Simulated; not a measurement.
# Molecular dynamics of C3H10O2Si (part 1 of 3)

- system: C3H10O2Si
- method: RKS CAM-B3LYP-D4/6-31G

It belongs to a series of runs on one base structure; here: dynamics from the last frame of an earlier run. Figures and captions count atoms from 1; the log counts them from 0 in places.

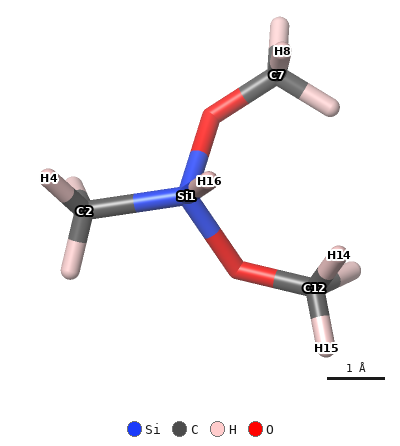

*The starting structure (stick view, seen at a tilt; atoms are numbered from 1 in the order of the input).*

Bond lengths as drawn: C–H 1.06 to 1.15 Å, C–O 1.38 to 1.44 Å, C–Si 1.87 Å, H–Si 1.53 Å and O–Si 1.68 to 1.75 Å.

Input:
```yaml
crystal:
  periodic: [false, false, false]
  atoms:
    - { symbol: Si, position_ang: [-0.204302, -0.247359, 0.653267] }
    - { symbol: C, position_ang: [0.035056, 0.061194, 2.479626] }
    - { symbol: H, position_ang: [-0.618862, 0.84949, 2.866464] }
    - { symbol: H, position_ang: [0.082605, -0.884756, 3.045275] }
    - { symbol: H, position_ang: [1.006051, 0.468632, 2.602091] }
    - { symbol: O, position_ang: [1.420599, -0.415517, 0.013725] }
    - { symbol: C, position_ang: [1.718566, -0.952361, -1.225849] }
    - { symbol: H, position_ang: [1.348867, -1.982383, -1.365707] }
    - { symbol: H, position_ang: [1.199138, -0.481349, -2.092281] }
    - { symbol: H, position_ang: [2.789382, -1.01422, -1.406886] }
    - { symbol: O, position_ang: [-0.91749, 1.096854, -0.070046] }
    - { symbol: C, position_ang: [-1.492542, 1.212425, -1.380237] }
    - { symbol: H, position_ang: [-0.797268, 1.675787, -2.084103] }
    - { symbol: H, position_ang: [-1.693217, 0.188958, -1.867508] }
    - { symbol: H, position_ang: [-2.438322, 1.768021, -1.436793] }
    - { symbol: H, position_ang: [-1.014077, -1.485086, 0.250944] }
basis:
  gaussian: { orbitals: "6-31G" }
hamiltonian:
  xc: cam_b3lyp
  dispersion: d4
md:
  timestep: 0.5
  n_steps: 166
  ensemble: nvt_langevin
  temperature: 300.0
  initial_velocities: maxwell_boltzmann
  seed: 103092
  friction: 0.02
```

Hardware: 2 threads of Arm Neoverse V1, 24 GiB of memory available, shared host.

Command:
```bash
dft run input.yaml --threads 2 --pin off --max-ram 3072MiB --backend cpu --events-out ev --progress --plain --runs-dir out
```

The program's output:
```
Engine: dft, aarch64-unknown-linux-gnu
Functional definition: CAM-B3LYP
  parameter alpha = 0.19
  parameter beta = 0.46
  parameter omega = 0.33/bohr
  parameter ac = 0.81
  exchange = (1 - alpha - beta)*b88_x + beta*b88_x_sr(omega) + alpha*exact_x + beta*exact_x_lr(omega)
  correlation = (1 - ac)*vwn5_c + ac*lyp_c
1092 factors; integrals over basis functions are off by at most 1.7e-4 eV
465 factors; integrals over basis functions are off by at most 3.6e-7 eV
mean field evaluation 1: about -15232.2053 eV, gradient 6.2e1 eV
mean field evaluation 2: about -15229.2484 eV, gradient 7.6e1 eV
mean field evaluation 4: about -15239.9108 eV, gradient 1.8e0 eV
mean field evaluation 8: about -15239.9648 eV, gradient 1.2e-1 eV
mean field evaluation 16: about -15239.9649 eV, gradient 7.2e-5 eV
mean field -15239.96485108 eV, -560.0583782581 hartree, gradient 7.2e-5 eV, S^2 0.000000; 0 other end points of the search recorded, 0 dependent functions left out
the calculation of the forces begins
reference -15239.96497144 eV, -560.0583826813 hartree; 29, 29 occupied and 49, 49 virtual orbitals, 1092 factors
md step     0: t =     0.00 fs  T =   281.2 K  F+E_penalty+E_count = -15240.23968002 eV  E_kin = 0.581670 eV  (26 SCF iters)
these checks for a lower state are left out or cut short: starts, cluster_reference, orbital_swaps, neighbouring_geometries, increment
1092 factors; integrals over basis functions are off by at most 1.7e-4 eV
465 factors; integrals over basis functions are off by at most 3.6e-7 eV
mean field -15239.92485568 eV, -560.0569084541 hartree, gradient 1.3e-5 eV, S^2 0.000000; 0 other end points of the search recorded, 0 dependent functions left out
the calculation of the forces begins
reference -15239.92497589 eV, -560.0569128718 hartree; 29, 29 occupied and 49, 49 virtual orbitals, 1092 factors
md step     1: t =     0.50 fs  T =   262.7 K  F+E_penalty+E_count = -15240.19968570 eV  E_kin = 0.543282 eV  (30 SCF iters)
[... from here on the SCF iterations and repeated set-up lines of each step are left out, up to the last step ...]
md step     2: t =     1.00 fs  T =   244.5 K  F+E_penalty+E_count = -15240.15613450 eV  E_kin = 0.505581 eV  (31 SCF iters)
md step     3: t =     1.50 fs  T =   222.3 K  F+E_penalty+E_count = -15240.12636257 eV  E_kin = 0.459754 eV  (29 SCF iters)
md step     4: t =     2.00 fs  T =   222.6 K  F+E_penalty+E_count = -15240.12154875 eV  E_kin = 0.460353 eV  (29 SCF iters)
md step     5: t =     2.50 fs  T =   227.1 K  F+E_penalty+E_count = -15240.14683680 eV  E_kin = 0.469748 eV  (29 SCF iters)
md step     6: t =     3.00 fs  T =   278.8 K  F+E_penalty+E_count = -15240.19748696 eV  E_kin = 0.576510 eV  (29 SCF iters)
md step     7: t =     3.50 fs  T =   297.9 K  F+E_penalty+E_count = -15240.25457995 eV  E_kin = 0.616036 eV  (29 SCF iters)
md step     8: t =     4.00 fs  T =   301.0 K  F+E_penalty+E_count = -15240.30056935 eV  E_kin = 0.622550 eV  (29 SCF iters)
md step     9: t =     4.50 fs  T =   317.4 K  F+E_penalty+E_count = -15240.32073991 eV  E_kin = 0.656476 eV  (28 SCF iters)
md step    10: t =     5.00 fs  T =   297.5 K  F+E_penalty+E_count = -15240.31527365 eV  E_kin = 0.615271 eV  (29 SCF iters)
md step    11: t =     5.50 fs  T =   291.7 K  F+E_penalty+E_count = -15240.29777946 eV  E_kin = 0.603300 eV  (31 SCF iters)
md step    12: t =     6.00 fs  T =   292.7 K  F+E_penalty+E_count = -15240.27901719 eV  E_kin = 0.605428 eV  (32 SCF iters)
md step    13: t =     6.50 fs  T =   290.7 K  F+E_penalty+E_count = -15240.26319522 eV  E_kin = 0.601225 eV  (32 SCF iters)
md step    14: t =     7.00 fs  T =   290.8 K  F+E_penalty+E_count = -15240.25567263 eV  E_kin = 0.601463 eV  (31 SCF iters)
md step    15: t =     7.50 fs  T =   307.2 K  F+E_penalty+E_count = -15240.25423803 eV  E_kin = 0.635404 eV  (31 SCF iters)
md step    16: t =     8.00 fs  T =   306.7 K  F+E_penalty+E_count = -15240.25569428 eV  E_kin = 0.634260 eV  (31 SCF iters)
md step    17: t =     8.50 fs  T =   289.1 K  F+E_penalty+E_count = -15240.25701150 eV  E_kin = 0.597829 eV  (28 SCF iters)
md step    18: t =     9.00 fs  T =   285.2 K  F+E_penalty+E_count = -15240.25373026 eV  E_kin = 0.589860 eV  (30 SCF iters)
md step    19: t =     9.50 fs  T =   294.0 K  F+E_penalty+E_count = -15240.24489725 eV  E_kin = 0.608129 eV  (30 SCF iters)
md step    20: t =    10.00 fs  T =   302.2 K  F+E_penalty+E_count = -15240.23185398 eV  E_kin = 0.624922 eV  (30 SCF iters)
md step    21: t =    10.50 fs  T =   305.3 K  F+E_penalty+E_count = -15240.21308955 eV  E_kin = 0.631405 eV  (30 SCF iters)
md step    22: t =    11.00 fs  T =   301.3 K  F+E_penalty+E_count = -15240.19400556 eV  E_kin = 0.623212 eV  (30 SCF iters)
md step    23: t =    11.50 fs  T =   310.2 K  F+E_penalty+E_count = -15240.18596517 eV  E_kin = 0.641555 eV  (30 SCF iters)
md step    24: t =    12.00 fs  T =   324.3 K  F+E_penalty+E_count = -15240.18601184 eV  E_kin = 0.670633 eV  (30 SCF iters)
md step    25: t =    12.50 fs  T =   346.3 K  F+E_penalty+E_count = -15240.19063026 eV  E_kin = 0.716142 eV  (31 SCF iters, 3 dispersion substeps)
md step    26: t =    13.00 fs  T =   353.6 K  F+E_penalty+E_count = -15240.19655129 eV  E_kin = 0.731323 eV  (31 SCF iters, 3 dispersion substeps)
md step    27: t =    13.50 fs  T =   364.5 K  F+E_penalty+E_count = -15240.20314901 eV  E_kin = 0.753748 eV  (32 SCF iters, 3 dispersion substeps)
md step    28: t =    14.00 fs  T =   365.3 K  F+E_penalty+E_count = -15240.21694924 eV  E_kin = 0.755552 eV  (30 SCF iters, 3 dispersion substeps)
md step    29: t =    14.50 fs  T =   360.5 K  F+E_penalty+E_count = -15240.23518215 eV  E_kin = 0.745525 eV  (30 SCF iters, 3 dispersion substeps)
md step    30: t =    15.00 fs  T =   342.9 K  F+E_penalty+E_count = -15240.25023469 eV  E_kin = 0.709121 eV  (31 SCF iters, 3 dispersion substeps)
md step    31: t =    15.50 fs  T =   394.6 K  F+E_penalty+E_count = -15240.25882643 eV  E_kin = 0.816165 eV  (31 SCF iters, 3 dispersion substeps)
md step    32: t =    16.00 fs  T =   379.5 K  F+E_penalty+E_count = -15240.25121838 eV  E_kin = 0.784901 eV  (30 SCF iters, 3 dispersion substeps)
md step    33: t =    16.50 fs  T =   374.9 K  F+E_penalty+E_count = -15240.23298696 eV  E_kin = 0.775417 eV  (30 SCF iters, 3 dispersion substeps)
md step    34: t =    17.00 fs  T =   366.6 K  F+E_penalty+E_count = -15240.21597683 eV  E_kin = 0.758179 eV  (30 SCF iters, 3 dispersion substeps)
md step    35: t =    17.50 fs  T =   345.7 K  F+E_penalty+E_count = -15240.20674425 eV  E_kin = 0.715030 eV  (32 SCF iters, 3 dispersion substeps)
md step    36: t =    18.00 fs  T =   369.6 K  F+E_penalty+E_count = -15240.20802089 eV  E_kin = 0.764470 eV  (29 SCF iters, 3 dispersion substeps)
md step    37: t =    18.50 fs  T =   374.8 K  F+E_penalty+E_count = -15240.20937801 eV  E_kin = 0.775147 eV  (32 SCF iters, 3 dispersion substeps)
md step    38: t =    19.00 fs  T =   369.4 K  F+E_penalty+E_count = -15240.20274816 eV  E_kin = 0.764034 eV  (31 SCF iters, 3 dispersion substeps)
md step    39: t =    19.50 fs  T =   366.9 K  F+E_penalty+E_count = -15240.18549922 eV  E_kin = 0.758719 eV  (31 SCF iters, 3 dispersion substeps)
md step    40: t =    20.00 fs  T =   345.0 K  F+E_penalty+E_count = -15240.16020750 eV  E_kin = 0.713452 eV  (32 SCF iters, 3 dispersion substeps)
md step    41: t =    20.50 fs  T =   316.6 K  F+E_penalty+E_count = -15240.13254589 eV  E_kin = 0.654790 eV  (32 SCF iters, 3 dispersion substeps)
md step    42: t =    21.00 fs  T =   314.4 K  F+E_penalty+E_count = -15240.11430412 eV  E_kin = 0.650255 eV  (32 SCF iters, 3 dispersion substeps)
md step    43: t =    21.50 fs  T =   324.0 K  F+E_penalty+E_count = -15240.11531941 eV  E_kin = 0.670011 eV  (31 SCF iters, 3 dispersion substeps)
md step    44: t =    22.00 fs  T =   339.0 K  F+E_penalty+E_count = -15240.12910936 eV  E_kin = 0.701047 eV  (31 SCF iters, 3 dispersion substeps)
md step    45: t =    22.50 fs  T =   350.9 K  F+E_penalty+E_count = -15240.14515372 eV  E_kin = 0.725752 eV  (31 SCF iters, 3 dispersion substeps)
md step    46: t =    23.00 fs  T =   366.3 K  F+E_penalty+E_count = -15240.15744864 eV  E_kin = 0.757537 eV  (31 SCF iters, 3 dispersion substeps)
md step    47: t =    23.50 fs  T =   371.6 K  F+E_penalty+E_count = -15240.16193410 eV  E_kin = 0.768599 eV  (31 SCF iters, 3 dispersion substeps)
md step    48: t =    24.00 fs  T =   395.8 K  F+E_penalty+E_count = -15240.15716231 eV  E_kin = 0.818519 eV  (31 SCF iters, 3 dispersion substeps)
md step    49: t =    24.50 fs  T =   401.9 K  F+E_penalty+E_count = -15240.15173124 eV  E_kin = 0.831204 eV  (32 SCF iters, 3 dispersion substeps)
md step    50: t =    25.00 fs  T =   379.2 K  F+E_penalty+E_count = -15240.15607066 eV  E_kin = 0.784316 eV  (31 SCF iters, 3 dispersion substeps)
md step    51: t =    25.50 fs  T =   390.1 K  F+E_penalty+E_count = -15240.17459761 eV  E_kin = 0.806728 eV  (30 SCF iters, 3 dispersion substeps)
md step    52: t =    26.00 fs  T =   400.1 K  F+E_penalty+E_count = -15240.19390465 eV  E_kin = 0.827532 eV  (32 SCF iters, 3 dispersion substeps)
md step    53: t =    26.50 fs  T =   423.1 K  F+E_penalty+E_count = -15240.20732390 eV  E_kin = 0.874997 eV  (31 SCF iters, 3 dispersion substeps)
md step    54: t =    27.00 fs  T =   435.6 K  F+E_penalty+E_count = -15240.21167025 eV  E_kin = 0.900940 eV  (31 SCF iters, 3 dispersion substeps)
md step    55: t =    27.50 fs  T =   440.0 K  F+E_penalty+E_count = -15240.20239640 eV  E_kin = 0.909963 eV  (28 SCF iters, 3 dispersion substeps)
md step    56: t =    28.00 fs  T =   430.3 K  F+E_penalty+E_count = -15240.18443660 eV  E_kin = 0.889899 eV  (31 SCF iters, 3 dispersion substeps)
md step    57: t =    28.50 fs  T =   399.6 K  F+E_penalty+E_count = -15240.16745233 eV  E_kin = 0.826444 eV  (32 SCF iters, 3 dispersion substeps)
md step    58: t =    29.00 fs  T =   390.6 K  F+E_penalty+E_count = -15240.15362002 eV  E_kin = 0.807848 eV  (31 SCF iters, 3 dispersion substeps)
md step    59: t =    29.50 fs  T =   378.8 K  F+E_penalty+E_count = -15240.13827961 eV  E_kin = 0.783342 eV  (31 SCF iters, 3 dispersion substeps)
md step    60: t =    30.00 fs  T =   358.8 K  F+E_penalty+E_count = -15240.11678831 eV  E_kin = 0.742143 eV  (31 SCF iters, 3 dispersion substeps)
md step    61: t =    30.50 fs  T =   341.4 K  F+E_penalty+E_count = -15240.09419864 eV  E_kin = 0.706027 eV  (32 SCF iters, 3 dispersion substeps)
md step    62: t =    31.00 fs  T =   342.7 K  F+E_penalty+E_count = -15240.07372422 eV  E_kin = 0.708762 eV  (31 SCF iters, 3 dispersion substeps)
md step    63: t =    31.50 fs  T =   321.2 K  F+E_penalty+E_count = -15240.05663615 eV  E_kin = 0.664300 eV  (30 SCF iters, 3 dispersion substeps)
md step    64: t =    32.00 fs  T =   321.6 K  F+E_penalty+E_count = -15240.05399074 eV  E_kin = 0.665043 eV  (32 SCF iters, 3 dispersion substeps)
md step    65: t =    32.50 fs  T =   337.0 K  F+E_penalty+E_count = -15240.07476369 eV  E_kin = 0.697010 eV  (30 SCF iters, 3 dispersion substeps)
md step    66: t =    33.00 fs  T =   357.1 K  F+E_penalty+E_count = -15240.11603674 eV  E_kin = 0.738638 eV  (30 SCF iters, 3 dispersion substeps)
md step    67: t =    33.50 fs  T =   382.7 K  F+E_penalty+E_count = -15240.16182673 eV  E_kin = 0.791567 eV  (30 SCF iters, 3 dispersion substeps)
md step    68: t =    34.00 fs  T =   389.4 K  F+E_penalty+E_count = -15240.19504235 eV  E_kin = 0.805419 eV  (31 SCF iters, 3 dispersion substeps)
md step    69: t =    34.50 fs  T =   416.3 K  F+E_penalty+E_count = -15240.20637179 eV  E_kin = 0.860963 eV  (32 SCF iters, 3 dispersion substeps)
md step    70: t =    35.00 fs  T =   398.5 K  F+E_penalty+E_count = -15240.19529531 eV  E_kin = 0.824111 eV  (31 SCF iters, 3 dispersion substeps)
md step    71: t =    35.50 fs  T =   389.7 K  F+E_penalty+E_count = -15240.17713647 eV  E_kin = 0.805948 eV  (31 SCF iters, 3 dispersion substeps)
md step    72: t =    36.00 fs  T =   403.0 K  F+E_penalty+E_count = -15240.16912456 eV  E_kin = 0.833421 eV  (32 SCF iters, 3 dispersion substeps)
md step    73: t =    36.50 fs  T =   396.0 K  F+E_penalty+E_count = -15240.18258460 eV  E_kin = 0.819035 eV  (28 SCF iters, 3 dispersion substeps)
md step    74: t =    37.00 fs  T =   409.5 K  F+E_penalty+E_count = -15240.21278502 eV  E_kin = 0.846856 eV  (32 SCF iters, 3 dispersion substeps)
md step    75: t =    37.50 fs  T =   421.3 K  F+E_penalty+E_count = -15240.24119654 eV  E_kin = 0.871363 eV  (32 SCF iters, 3 dispersion substeps)
md step    76: t =    38.00 fs  T =   432.4 K  F+E_penalty+E_count = -15240.25665649 eV  E_kin = 0.894181 eV  (32 SCF iters, 3 dispersion substeps)
md step    77: t =    38.50 fs  T =   418.0 K  F+E_penalty+E_count = -15240.25465595 eV  E_kin = 0.864444 eV  (31 SCF iters, 3 dispersion substeps)
md step    78: t =    39.00 fs  T =   388.3 K  F+E_penalty+E_count = -15240.23820735 eV  E_kin = 0.802994 eV  (31 SCF iters, 3 dispersion substeps)
md step    79: t =    39.50 fs  T =   368.4 K  F+E_penalty+E_count = -15240.21619516 eV  E_kin = 0.761828 eV  (32 SCF iters, 3 dispersion substeps)
md step    80: t =    40.00 fs  T =   345.4 K  F+E_penalty+E_count = -15240.19006669 eV  E_kin = 0.714317 eV  (32 SCF iters, 3 dispersion substeps)
md step    81: t =    40.50 fs  T =   333.9 K  F+E_penalty+E_count = -15240.16509294 eV  E_kin = 0.690458 eV  (31 SCF iters, 3 dispersion substeps)
md step    82: t =    41.00 fs  T =   331.5 K  F+E_penalty+E_count = -15240.14614902 eV  E_kin = 0.685604 eV  (32 SCF iters, 3 dispersion substeps)
md step    83: t =    41.50 fs  T =   330.6 K  F+E_penalty+E_count = -15240.12907576 eV  E_kin = 0.683669 eV  (32 SCF iters, 3 dispersion substeps)
md step    84: t =    42.00 fs  T =   323.5 K  F+E_penalty+E_count = -15240.11682072 eV  E_kin = 0.669086 eV  (32 SCF iters, 3 dispersion substeps)
md step    85: t =    42.50 fs  T =   358.5 K  F+E_penalty+E_count = -15240.11325129 eV  E_kin = 0.741464 eV  (31 SCF iters, 3 dispersion substeps)
md step    86: t =    43.00 fs  T =   359.5 K  F+E_penalty+E_count = -15240.11491933 eV  E_kin = 0.743513 eV  (32 SCF iters, 3 dispersion substeps)
md step    87: t =    43.50 fs  T =   349.4 K  F+E_penalty+E_count = -15240.12688074 eV  E_kin = 0.722622 eV  (31 SCF iters, 3 dispersion substeps)
md step    88: t =    44.00 fs  T =   364.7 K  F+E_penalty+E_count = -15240.14675363 eV  E_kin = 0.754277 eV  (31 SCF iters, 3 dispersion substeps)
md step    89: t =    44.50 fs  T =   360.7 K  F+E_penalty+E_count = -15240.16491322 eV  E_kin = 0.745890 eV  (31 SCF iters, 3 dispersion substeps)
md step    90: t =    45.00 fs  T =   348.4 K  F+E_penalty+E_count = -15240.17619592 eV  E_kin = 0.720514 eV  (30 SCF iters, 3 dispersion substeps)
md step    91: t =    45.50 fs  T =   326.7 K  F+E_penalty+E_count = -15240.18009496 eV  E_kin = 0.675569 eV  (27 SCF iters, 3 dispersion substeps)
md step    92: t =    46.00 fs  T =   308.3 K  F+E_penalty+E_count = -15240.18224935 eV  E_kin = 0.637666 eV  (31 SCF iters, 3 dispersion substeps)
md step    93: t =    46.50 fs  T =   302.8 K  F+E_penalty+E_count = -15240.18833094 eV  E_kin = 0.626334 eV  (31 SCF iters, 3 dispersion substeps)
md step    94: t =    47.00 fs  T =   324.8 K  F+E_penalty+E_count = -15240.20013162 eV  E_kin = 0.671648 eV  (31 SCF iters, 3 dispersion substeps)
md step    95: t =    47.50 fs  T =   342.3 K  F+E_penalty+E_count = -15240.22149817 eV  E_kin = 0.707920 eV  (31 SCF iters, 3 dispersion substeps)
md step    96: t =    48.00 fs  T =   366.1 K  F+E_penalty+E_count = -15240.24389244 eV  E_kin = 0.757118 eV  (30 SCF iters, 3 dispersion substeps)
```
